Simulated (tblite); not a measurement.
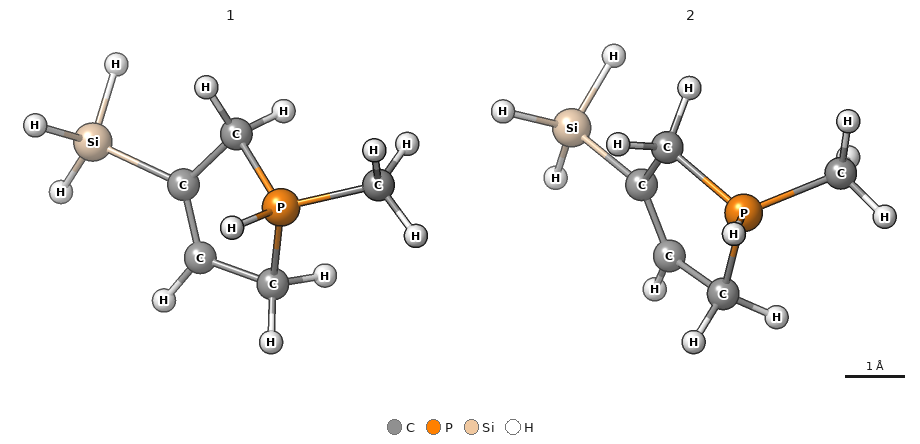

Two geometries of C5H12PSi (charge +1), drawn at one scale. One is the start of a relaxation, the other its converged end. A ball-and-stick model, seen at a tilt.

These are results of GFN2-xTB geometry optimisation, gas phase in tblite, not measurements. 

Q: Which geometry has the lower energy?

A: Structure 2 is the relaxed one. An H atom moves most after the best rigid fit: 1.51 Å. By element the largest moves are H 1.51 Å, C 0.82 Å, Si 0.48 Å, P 0.18 Å. Among the contacts that change: C–C 1.470 → 1.515 Å, C–H 1.119 → 1.076 Å, C–C 1.285 → 1.325 Å, C–P 1.855 → 1.818 Å. Among the angles between lasting bonds that change: P–C–H 105.9° → 112.0°, C–Si–H 112.3° → 106.5°, H–C–H 103.4° → 109.2°. Groups turn about C–P by about 50°, C–P by about 50°, C–C by about 35°. The energy falls by 53.7 kJ/mol in 179 geometry steps. The run took 2.2 s on 1 thread of Arm Neoverse N1, on a shared host.
